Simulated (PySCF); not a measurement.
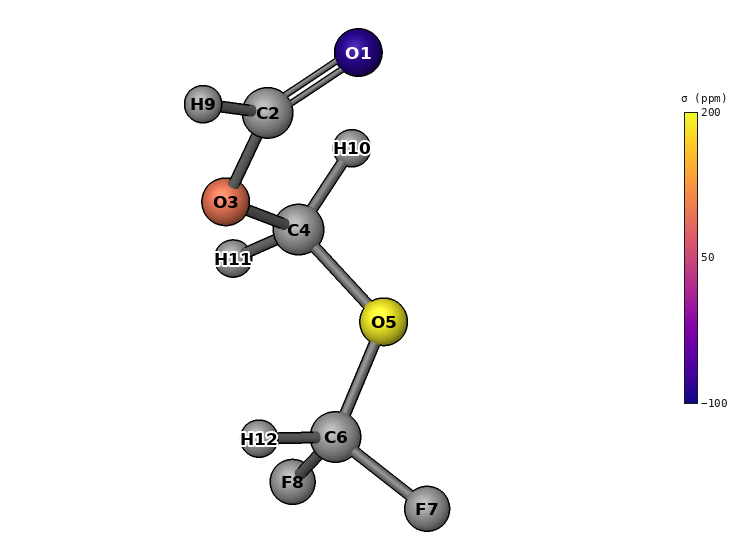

Atoms are coloured by their isotropic NMR shieldings (O only, the others grey). Computed geometry: PBE0-D3(BJ)/def2-SVP optimisation. No frequency run is at hand to confirm it as a minimum. Level of theory: GIAO PBE0/pcSseg-1 NMR shielding, non-relativistic, IEF-PCM water (PySCF 2.14.0).

List the isotropic NMR shieldings of the O atoms.

```json
{"atom": "O1", "σ (ppm)": "−86.5"}
{"atom": "O3", "σ (ppm)": "97.9"}
{"atom": "O5", "σ (ppm)": "191.5"}
```

Time and hardware: the PBE0/pcSseg-1 NMR shielding run behind this (12 atoms in its input) took 18 s (wall time) on one thread of AMD EPYC 7R43, with a peak memory of 0.85 GiB. The host was shared, so the time is rough.
